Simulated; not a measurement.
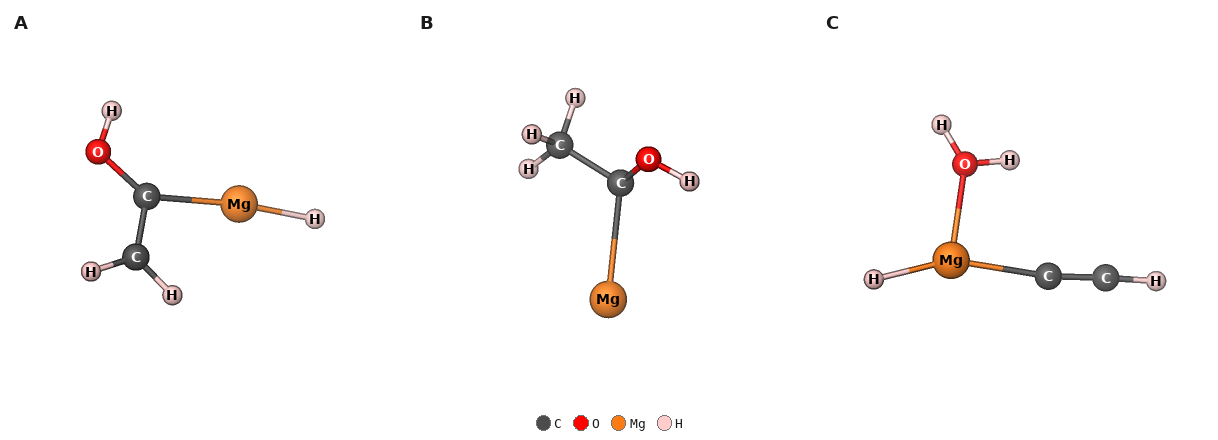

3 stationary structures of one formula. Geometries: PBE0-D4/def2-TZVP. Electronic energies: B3LYP-D4/def2-TZVPP, without zero-point energy. No frequency run is at hand to confirm each as a minimum. Each is one conformer, not always the lowest.

> Which is lowest in energy, and by how much?

C is lowest; A lies 30.2 kJ/mol above it (Cs), B lies 119.4 kJ/mol above it (C1).

Time and hardware: 3 timed runs behind this (B3LYP-D4/def2-TZVPP; inputs of 8 atoms) took 2.9 to 3.1 s of wall time each, on 2 threads of Arm Neoverse V1. The hosts were shared with other jobs. The program was a development build.
